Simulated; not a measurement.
**A workflow on LiO (lithium oxide)**

Wanted: a series of 116 runs (UCCSD(T)/STO-3G, UCCSD(T)/3-21G, UCCSD(T)/6-31G, UCCSD(T)/6-31G*, UCCSD(T)/6-31G**, UCCSD(T)/6-311G**, UCCSD(T)/6-311+G**, UCCSD(T)/6-311++G(2d,2p), and more) of LiO and its partners. 

The results are computed with an electronic-structure code.

### Step 1. Starting point

The species is LiO (2 atoms), meant as a doublet with charge 0. As SMILES, `[Li][O]`. The coordinates come from a PBE0-D4/def2-TZVP relaxation.

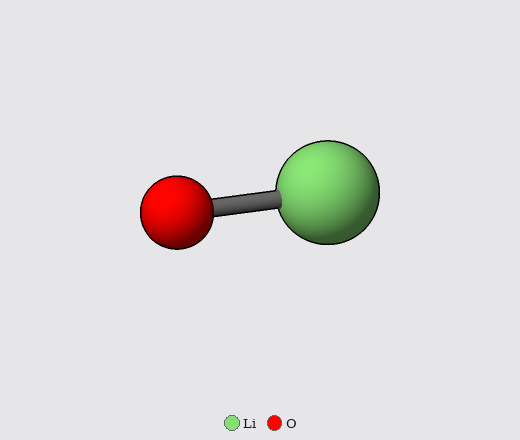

Viewed from a chosen angle; lithium green, oxygen red.

### Step 2. The energy at UCCSD(T)/STO-3G (run 1)

The input, job.yaml:

```yaml
crystal:
  periodic: [false, false, false]
  atoms:
    - {symbol: Li, position_ang: [-0.000000, -0.000000, -0.057440]}
    - {symbol: O, position_ang: [0.000000, 0.000000, 1.623240]}
basis:
  gaussian:
    orbitals: STO-3G
output: {orbitals: {seedname: orbitals}}
scf:
  omitted_lower_state_checks: [cluster_reference, increment]
correlation:
  method: ccsd_t
  frozen_orbitals: {Li: 0, O: 1}
magnetization:
  spin_polarized: true
  initial_magnetization: 1
```

On the command line:

```sh
$ dft run job.yaml --threads 1 --pin off --max-ram 3480MiB --events-out events.jsonl --progress --plain --runs-dir runs
```

Log:

```text
Warning: RAYON_NUM_THREADS=1 ignored (pool sized by the plan → 1); use --threads N
[... 18 lines left out ...]
1 core orbitals not correlated: weight in the atoms' cores, before any rotation towards them, 1.000 or more for the frozen orbitals, at most 0.000 for the correlated occupied ones
[... 103 lines left out ...]
Total energy: -2207.88971018 eV, -81.1384502878 hartree
Checks for a lower state left out: cluster_reference, increment
```

Wall time 0.42 s (1 thread of Arm Neoverse V1, shared host).

### Step 3. The singlet anion: a single-point energy at UCCSD(T)/STO-3G (run 2)

The input, input.yaml:

```yaml
crystal:
  periodic: [false, false, false]
  atoms:
    - {symbol: Li, position_ang: [-0.000000, -0.000000, -0.057440]}
    - {symbol: O, position_ang: [0.000000, 0.000000, 1.623240]}
basis:
  gaussian: {orbitals: STO-3G}
total_charge: -1
magnetization: {spin_polarized: true, initial_magnetization: 0}
correlation: {method: ccsd_t, frozen_orbitals: {Li: 0, O: 1}}
scf: {omitted_lower_state_checks: [cluster_reference, increment]}
```

On the command line:

```sh
$ dft run input.yaml --threads 1 --pin off --max-ram 3480MiB --events-out events.jsonl --progress --plain --runs-dir runs
```

Log:

```text
Warning: RAYON_NUM_THREADS=1 ignored (pool sized by the plan → 1); use --threads N
[... 33 lines left out ...]
1 core orbitals not correlated: weight in the atoms' cores, before any rotation towards them, 1.000 or more for the frozen orbitals, at most 0.000 for the correlated occupied ones
[... 28 lines left out ...]
WARN: these amplitudes may be one of several solutions (largest doubles amplitude 0.14, level shift 2.60 eV)
Total energy: -2206.75013398 eV, -81.0965716348 hartree
Checks for a lower state left out: cluster_reference, increment
```

It took 0.66 s on 1 thread of Arm Neoverse V1, shared host.

Runs 3 to 101 aren't shown in full; the table further down has their settings and results.

### Step 4. The Li atom: a single-point energy at UMP2/cc-pVTZ (run 102)

The input, input.yaml:

```yaml
crystal:
  periodic: [false, false, false]
  atoms:
    - {symbol: Li, position_ang: [0.000000, 0.000000, 0.000000]}
basis:
  gaussian:
    orbitals: cc-pVTZ
magnetization:
  spin_polarized: true
  initial_magnetization: 1
correlation:
  method: mp2
  electrons: outside_noble_gas
```

On the command line:

```sh
$ dft run input.yaml --threads 1 --pin off --max-ram 3480MiB --events-out events.jsonl --progress --plain --runs-dir runs
```

Log:

```text
Warning: RAYON_NUM_THREADS=1 ignored (pool sized by the plan → 1); use --threads N
Functional definition: HF
  name "HF"
  exchange = exact_x
  correlation = 0
164 factors; integrals over basis functions are off by at most 1.3e-4 eV
mean field evaluation 1: about -202.2340 eV, gradient 6.3e-1 eV
mean field evaluation 2: about -202.2340 eV, gradient 6.3e-1 eV
mean field evaluation 4: about -202.2541 eV, gradient 3.8e-3 eV
mean field evaluation 8: about -202.2541 eV, gradient 1.9e-6 eV
mean field -202.25412643 eV, -7.4327020537 hartree, gradient 3.4e-6 eV, S^2 0.750014; 0 other end points of the search recorded, 0 dependent functions left out
1 core orbitals not correlated: weight in the atoms' cores, before any rotation towards them, 1.000 or more for the frozen orbitals, at most 0.000 for the correlated occupied ones
reference -202.25412643 eV, -7.4327020537 hartree; 1, 0 occupied and 28, 29 virtual orbitals, 164 factors
second order 0.00000000 eV of doubles, -0.00000000 eV of singles
Total energy: -202.25412643 eV, -7.4327020537 hartree
```

It took 0.08 s on 1 thread of Arm Neoverse V1, shared host.

Runs 103 to 117 aren't shown in full; the table further down has their settings and results.

### Step 5. The O atom: the energy at UMP2/def2-TZVP (run 118)

The input, molecule.yaml:

```yaml
crystal:
  periodic: [false, false, false]
  atoms:
    - {symbol: O, position_ang: [0.000000, 0.000000, 0.000000]}
basis:
  gaussian:
    orbitals: def2-TZVP
magnetization:
  spin_polarized: true
  initial_magnetization: 2
correlation:
  method: mp2
  electrons: all
```

Run the same way, it converges to -74.97517 Eh (log not shown).

### Step 6. Overview of the runs

| run | level | integration grid | walk amplitude | frozen core orbitals | partner | energy (Eh) | ⟨S²⟩ | wall time |
| --- | --- | --- | --- | --- | --- | --- | --- | --- |
| 1 | UCCSD(T)/STO-3G | – | – | 1 | base | -81.138450 | 1.653 | 0.42 s |
| 2 | UCCSD(T)/STO-3G | – | – | 1 | anion | -81.096572 | 1.289 | 0.66 s |
| 3 | UCCSD(T)/3-21G | – | – | 1 | base | -81.930420 | 0.759 | 0.42 s |
| 4 | UCCSD(T)/3-21G | – | – | 1 | anion | -81.931116 | 1.015 | 0.58 s |
| 5 | UCCSD(T)/6-31G | – | – | 1 | base | -82.367018 | 0.757 | 0.42 s |
| 6 | UCCSD(T)/6-31G | – | – | 1 | anion | -82.366496 | 1.009 | 0.62 s |
| 7 | UCCSD(T)/6-31G* (Cartesian functions) | – | – | 1 | base | -82.439529 | 0.758 | 0.79 s |
| 8 | UCCSD(T)/6-31G* (Cartesian functions) | – | – | 1 | anion | -82.438772 | 1.009 | 1.2 s |
| 9 | UCCSD(T)/6-31G** (Cartesian functions) | – | – | 1 | base | -82.439529 | 0.758 | 0.77 s |
| 10 | UCCSD(T)/6-31G** (Cartesian functions) | – | – | 1 | anion | -82.438772 | 1.009 | 1.2 s |
| 11 | UCCSD(T)/6-311G** | – | – | 1 | base | -82.494548 | 0.757 | 0.87 s |
| 12 | UCCSD(T)/6-311G** | – | – | 1 | anion | -82.501406 | 1.009 | 1.6 s |
| 13 | UCCSD(T)/6-311+G** | – | – | 1 | base | -82.503931 | 0.758 | 1.1 s |
| 14 | UCCSD(T)/6-311+G** | – | – | 1 | anion | -82.517990 | 1.009 | 2.1 s |
| 15 | UCCSD(T)/6-311++G(2d,2p) | – | – | 1 | base | -82.525043 | 0.759 | 1.7 s |
| 16 | UCCSD(T)/6-311++G(2d,2p) | – | – | 1 | anion | -82.538993 | 1.010 | 3.6 s |
| 17 | UCCSD(T)/6-311++G(3df,3pd) | – | – | 1 | base | -82.549817 | 0.759 | 3.6 s |
| 18 | UCCSD(T)/6-311++G(3df,3pd) | – | – | 1 | anion | -82.563944 | 1.010 | 7.8 s |
| 19 | U-r2SCAN/6-31G* (Cartesian functions) | 2,2,5 | – | – | base | -82.645885 | 0.754 | 0.62 s |
| 20 | U-r2SCAN/6-31G* (Cartesian functions) | 2,2,5 | – | – | atoms | -7.479792 | 0.750 | 0.36 s |
| 21 | U-r2SCAN/6-31G* (Cartesian functions) | 2,2,5 | – | – | atoms | -75.010884 | 2.003 | 0.34 s |
| 22 | U-r2SCAN/6-31G* (Cartesian functions) | 3,3,7 | – | – | base | -82.645387 | 0.755 | 0.75 s |
| 23 | U-r2SCAN/6-31G* (Cartesian functions) | 3,3,7 | – | – | atoms | -7.478896 | 0.750 | 0.36 s |
| 24 | U-r2SCAN/6-31G* (Cartesian functions) | 3,3,7 | – | – | atoms | -75.031512 | 2.004 | 0.34 s |
| 25 | U-r2SCAN/6-31G* (Cartesian functions) | 4,3,11 | – | – | base | -82.630310 | 0.755 | 1.1 s |
| 26 | U-r2SCAN/6-31G* (Cartesian functions) | 4,3,11 | – | – | atoms | -7.478451 | 0.750 | 0.36 s |
| 27 | U-r2SCAN/6-31G* (Cartesian functions) | 4,3,11 | – | – | atoms | -75.021975 | 2.003 | 0.34 s |
| 28 | U-r2SCAN/6-31G* (Cartesian functions) | 5,4,17 | – | – | base | -82.630208 | 0.756 | 1.1 s |
| 29 | U-r2SCAN/6-31G* (Cartesian functions) | 5,4,17 | – | – | atoms | -7.478190 | 0.750 | 0.36 s |
| 30 | U-r2SCAN/6-31G* (Cartesian functions) | 5,4,17 | – | – | atoms | -75.023952 | 2.003 | 0.34 s |
| 31 | U-r2SCAN/6-31G* (Cartesian functions) | 6,5,23 | – | – | base | -82.629925 | 0.756 | 1.2 s |
| 32 | U-r2SCAN/6-31G* (Cartesian functions) | 6,5,23 | – | – | atoms | -7.478024 | 0.750 | 0.4 s |
| 33 | U-r2SCAN/6-31G* (Cartesian functions) | 6,5,23 | – | – | atoms | -75.023295 | 2.003 | 0.34 s |
| 34 | U-r2SCAN/6-31G* (Cartesian functions) | 8,7,29 | – | – | base | -82.629704 | 0.756 | 1.4 s |
| 35 | U-r2SCAN/6-31G* (Cartesian functions) | 8,7,29 | – | – | atoms | -7.478049 | 0.750 | 0.42 s |
| 36 | U-r2SCAN/6-31G* (Cartesian functions) | 8,7,29 | – | – | atoms | -75.023378 | 2.003 | 0.36 s |
| 37 | U-r2SCAN/6-31G* (Cartesian functions) | 12,10,35 | – | – | base | -82.629790 | 0.756 | 1.8 s |
| 38 | U-r2SCAN/6-31G* (Cartesian functions) | 12,10,35 | – | – | atoms | -7.478100 | 0.750 | 0.46 s |
| 39 | U-r2SCAN/6-31G* (Cartesian functions) | 12,10,35 | – | – | atoms | -75.023451 | 2.003 | 0.4 s |
| 40 | U-r2SCAN/6-31G* (Cartesian functions) | 16,14,47 | – | – | base | -82.629789 | 0.756 | 2.9 s |
| 41 | U-r2SCAN/6-31G* (Cartesian functions) | 16,14,47 | – | – | atoms | -7.478110 | 0.750 | 0.67 s |
| 42 | U-r2SCAN/6-31G* (Cartesian functions) | 16,14,47 | – | – | atoms | -75.023456 | 2.003 | 0.5 s |
| 43 | U-r2SCAN/6-31G* (Cartesian functions) | 24,20,59 | – | – | base | -82.629787 | 0.756 | 5.1 s |
| 44 | U-r2SCAN/6-31G* (Cartesian functions) | 24,20,59 | – | – | atoms | -7.478107 | 0.750 | 1.1 s |
| 45 | U-r2SCAN/6-31G* (Cartesian functions) | 24,20,59 | – | – | atoms | -75.023455 | 2.003 | 0.75 s |
| 46 | UHSE06/def2-SVP (Coulomb fitting set) | – | – | – | base | – | – | 0.93 s |
| 47 | UHSE06/def2-SVP (Coulomb fitting set) | – | – | – | other spin | – | – | 0.73 s |
| 48 | UHSE06/def2-SVP (Coulomb fitting set) | – | – | – | base | – | – | 0.95 s |
| 49 | UHSE06/def2-SVP (Coulomb fitting set) | – | – | – | other spin | – | – | 0.83 s |
| 50 | UHSE06/def2-SVP (density fitting with def2-universal-jkfit) | – | – | – | base | -82.502916 | 0.754 | 0.95 s |
| 51 | UHSE06/def2-SVP (density fitting with def2-universal-jkfit) | – | – | – | other spin | -82.367447 | 3.753 | 0.74 s |
| 52 | UHSE06/def2-SVP | – | – | – | base | -82.502914 | 0.754 | 2.3 s |
| 53 | UHSE06/def2-SVP | – | – | – | other spin | -82.367445 | 3.753 | 2.1 s |
| 54 | RPA@PBE/cc-pVTZ | – | – | 2 | base | -82.638557 | 0.753 | 4.8 s |
| 55 | RPA@PBE/cc-pVTZ | – | – | 2 | cation | -82.282774 | 1.003 | 11 s |
| 56 | RPA@PBE/cc-pVTZ | – | – | 1 | base | -82.665778 | 0.753 | 4.8 s |
| 57 | RPA@PBE/cc-pVTZ | – | – | 1 | cation | -82.309542 | 1.003 | 10 s |
| 58 | RPA@PBE/cc-pVTZ | – | – | 0 | base | -82.685073 | 0.753 | 5.1 s |
| 59 | RPA@PBE/cc-pVTZ | – | – | 0 | cation | -82.328651 | 1.003 | 11 s |
| 60 | RPA@PBE/def2-TZVP | – | – | 2 | base | -82.631729 | 0.753 | 3.3 s |
| 61 | RPA@PBE/def2-TZVP | – | – | 2 | cation | -82.281676 | 1.003 | 6.6 s |
| 62 | RPA@PBE/def2-TZVP | – | – | 1 | base | -82.698668 | 0.753 | 3.3 s |
| 63 | RPA@PBE/def2-TZVP | – | – | 1 | cation | -82.348203 | 1.003 | 6.6 s |
| 64 | RPA@PBE/def2-TZVP | – | – | 0 | base | -82.731573 | 0.753 | 3.3 s |
| 65 | RPA@PBE/def2-TZVP | – | – | 0 | cation | -82.380985 | 1.003 | 6.6 s |
| 66 | UHF/cc-pVDZ | – | – | – | base | -82.282941 | 0.757 | 0.2 s |
| 67 | UHF/cc-pVDZ | – | – | – | cation | -81.989365 | 1.005 | 0.24 s |
| 68 | UHF/jun-cc-pV(D+d)Z | – | – | – | base | -82.290192 | 0.758 | 0.24 s |
| 69 | UHF/jun-cc-pV(D+d)Z | – | – | – | cation | -81.992144 | 1.005 | 0.34 s |
| 70 | UHF/aug-cc-pVDZ | – | – | – | base | -82.294539 | 0.759 | 0.32 s |
| 71 | UHF/aug-cc-pVDZ | – | – | – | cation | -81.997445 | 1.008 | 0.48 s |
| 72 | UHF/cc-pVTZ | – | – | – | base | -82.309419 | 0.759 | 0.44 s |
| 73 | UHF/cc-pVTZ | – | – | – | cation | -82.014542 | 1.008 | 0.77 s |
| 74 | UHF/jun-cc-pV(T+d)Z | – | – | – | base | -82.311429 | 0.759 | 0.73 s |
| 75 | UHF/jun-cc-pV(T+d)Z | – | – | – | cation | -82.016022 | 1.009 | 1.2 s |
| 76 | UHF/aug-cc-pVTZ | – | – | – | base | -82.311734 | 0.760 | 0.99 s |
| 77 | UHF/aug-cc-pVTZ | – | – | – | cation | -82.016332 | 1.009 | 1.8 s |
| 78 | CASSCF(3,4)/cc-pVDZ (3 states averaged) | – | – | – | base | -82.242716 (average) | – | 0.64 s |
| 79 | CASSCF(5,5)/cc-pVDZ (3 states averaged) | – | – | – | base | -82.309948 (average) | – | 0.99 s |
| 80 | CASSCF(5,6)/cc-pVDZ (3 states averaged) | – | – | – | base | -82.341549 (average) | – | 0.56 s |
| 81 | CASSCF(7,7)/cc-pVDZ (3 states averaged) | – | – | – | base | -82.347660 (average) | – | 2.9 s |
| 82 | CASSCF(7,8)/cc-pVDZ (3 states averaged) | – | – | – | base | -82.378322 (average) | – | 8.4 s |
| 83 | CASSCF(9,9)/cc-pVDZ (3 states averaged) | – | – | – | base | -82.379061 (average) | – | 13 s |
| 84 | CASSCF(9,10)/cc-pVDZ (3 states averaged) | – | – | – | base | -82.387784 (average) | – | 94 s |
| 85 | UHF/6-31G* (Cartesian functions) | – | – | – | base | -82.274553 | 0.758 | 0.99 s |
| 86 | UHF/6-31G* (Cartesian functions) | – | 0.1 | – | base | -82.274553 | 0.758 | 1.6 s |
| 87 | UHF/6-31G* (Cartesian functions) | – | – | – | base | -82.274553 | 0.758 | 0.99 s |
| 88 | UHF/6-31G* (Cartesian functions) | – | 0.05 | – | base | -82.274553 | 0.758 | 1.6 s |
| 89 | UHF/6-31G* (Cartesian functions) | – | – | – | base | -82.274553 | 0.758 | 0.99 s |
| 90 | UHF/6-31G* (Cartesian functions) | – | 0.02 | – | base | -82.274553 | 0.758 | 1.6 s |
| 91 | UHF/6-31G* (Cartesian functions) | – | – | – | base | -82.274553 | 0.758 | 0.97 s |
| 92 | UHF/6-31G* (Cartesian functions) | – | 0.01 | – | base | -82.274553 | 0.758 | 1.6 s |
| 94 | UHF/6-31G* (Cartesian functions) | – | 0.005 | – | base | -82.274553 | 0.758 | 1.6 s |
| 95 | UHF/6-31G* (Cartesian functions) | – | – | – | base | -82.274553 | 0.758 | 0.99 s |
| 96 | UHF/6-31G* (Cartesian functions) | – | 0.0025 | – | base | -82.274553 | 0.758 | 1.5 s |
| 98 | UHF/6-31G* (Cartesian functions) | – | 0.001 | – | base | -82.274553 | 0.758 | 1.5 s |
| 99 | UHF/6-31G* (Cartesian functions) | – | – | – | base | -82.274553 | 0.758 | 0.97 s |
| 100 | UHF/6-31G* (Cartesian functions) | – | 0.0003 | – | base | -82.274553 | 0.758 | 1.5 s |
| 101 | UMP2/cc-pVTZ | – | – | 2 | base | -82.515715 | 0.759 | 0.58 s |
| 102 | UMP2/cc-pVTZ | – | – | 1 | atoms | -7.432702 | 0.750 | 0.08 s |
| 103 | UMP2/cc-pVTZ | – | – | 1 | atoms | -74.954902 | 2.007 | 0.1 s |
| 104 | UMP2/cc-pVTZ | – | – | 1 | base | -82.528157 | 0.759 | 0.58 s |
| 105 | UMP2/cc-pVTZ | – | – | 0 | atoms | -7.443887 | 0.750 | 0.08 s |
| 106 | UMP2/cc-pVTZ | – | – | 1 | atoms | -74.954902 | 2.007 | 0.12 s |
| 107 | UMP2/cc-pVTZ | – | – | 0 | base | -82.540234 | 0.759 | 0.58 s |
| 108 | UMP2/cc-pVTZ | – | – | 0 | atoms | -7.443887 | 0.750 | 0.08 s |
| 109 | UMP2/cc-pVTZ | – | – | 0 | atoms | -74.965972 | 2.007 | 0.1 s |
| 110 | UMP2/def2-TZVP | – | – | 2 | base | -82.513063 | 0.758 | 0.63 s |
| 111 | UMP2/def2-TZVP | – | – | 1 | atoms | -7.432675 | 0.750 | 0.06 s |
| 112 | UMP2/def2-TZVP | – | – | 1 | atoms | -74.957293 | 2.008 | 0.12 s |
| 113 | UMP2/def2-TZVP | – | – | 1 | base | -82.544330 | 0.758 | 0.62 s |
| 114 | UMP2/def2-TZVP | – | – | 0 | atoms | -7.463592 | 0.750 | 0.06 s |
| 115 | UMP2/def2-TZVP | – | – | 1 | atoms | -74.957293 | 2.008 | 0.12 s |
| 116 | UMP2/def2-TZVP | – | – | 0 | base | -82.562472 | 0.758 | 0.62 s |
| 117 | UMP2/def2-TZVP | – | – | 0 | atoms | -7.463592 | 0.750 | 0.06 s |
| 118 | UMP2/def2-TZVP | – | – | 0 | atoms | -74.975166 | 2.008 | 0.12 s |

Convergence of the total energy of doublet LiO with the basis set, against the last point:

```
      basis set  from the last (mEh)  wall time
        cc-pVDZ              +28.793      0.2 s
jun-cc-pV(D+d)Z              +21.542     0.24 s
    aug-cc-pVDZ              +17.195     0.32 s
        cc-pVTZ               +2.315     0.44 s
jun-cc-pV(T+d)Z               +0.305     0.73 s
    aug-cc-pVTZ               +0.000     0.99 s
```

Convergence of the HOMO energy (highest over α and β) of doublet LiO with the basis set, against the last point:

| basis set | from the last (eV) | wall time |
| --- | --- | --- |
| cc-pVDZ | +0.2613 | 0.2 s |
| jun-cc-pV(D+d)Z | +0.0593 | 0.24 s |
| aug-cc-pVDZ | +0.0641 | 0.32 s |
| cc-pVTZ | +0.0521 | 0.44 s |
| jun-cc-pV(T+d)Z | +0.0120 | 0.73 s |
| aug-cc-pVTZ | +0.0000 | 0.99 s |

### Step 7. Summary of results

| quantity | value |
| --- | --- |
| O atom, run 118: total energy | -74.97517 Eh |
| O atom, run 118: correlation energy | -159.5 mEh |
| O atom, run 118: ⟨S²⟩ of the reference determinant | 2.008 |
| electronic atomisation energy, U-r2SCAN/6-31G* | 3.485 eV |
| vertical electron affinity (to the singlet anion), UCCSD(T)/6-31G | -0.014 eV |
| vertical electron affinity (to the singlet anion), UCCSD(T)/6-311+G** | 0.383 eV |
| vertical electron affinity (to the singlet anion), UCCSD(T)/6-311++G(3df,3pd) | 0.384 eV |
| vertical ionisation energy (to the singlet cation), RPA@PBE/def2-TZVP | 9.525 eV |
| vertical ionisation energy (to the singlet cation), UHF/jun-cc-pV(D+d)Z | 8.110 eV |
| vertical ionisation energy (to the singlet cation), UHF/jun-cc-pV(T+d)Z | 8.038 eV |
| vertical ionisation energy (to the singlet cation), UHF/aug-cc-pVTZ | 8.038 eV |

For the total energy of doublet LiO to stay within 10 mEh of the last point, cc-pVTZ is the first point of the series from which all later ones do (0.44 s against 0.99 s). For the HOMO energy (highest over α and β) of doublet LiO to stay within 0.1 eV of the last point, jun-cc-pV(D+d)Z is the first point of the series from which all later ones do (0.24 s against 0.99 s). Below the UHF energy at the same shape and in the same basis (cc-pVTZ): UMP2 -230.8 mEh. Totals of different functionals can't be ranked against each other. In runs 1, 2 the basis is minimal, so the values are rough. Spin contamination of the reference: run 2 ⟨S²⟩ = 1.29, run 4 ⟨S²⟩ = 1.01, run 18 ⟨S²⟩ = 1.01, run 16 ⟨S²⟩ = 1.01, run 8 ⟨S²⟩ = 1.01, run 10 ⟨S²⟩ = 1.01 (the largest). Where it is this large, the reference is a mixture of spin states, and values that rest on it are in doubt. Rows marked as averages are means over several states, not the energy of one. All runs together took 4.9 min, the longest 94 s. 4 of the 116 runs ended normally but are set aside, since settings or state are in doubt.
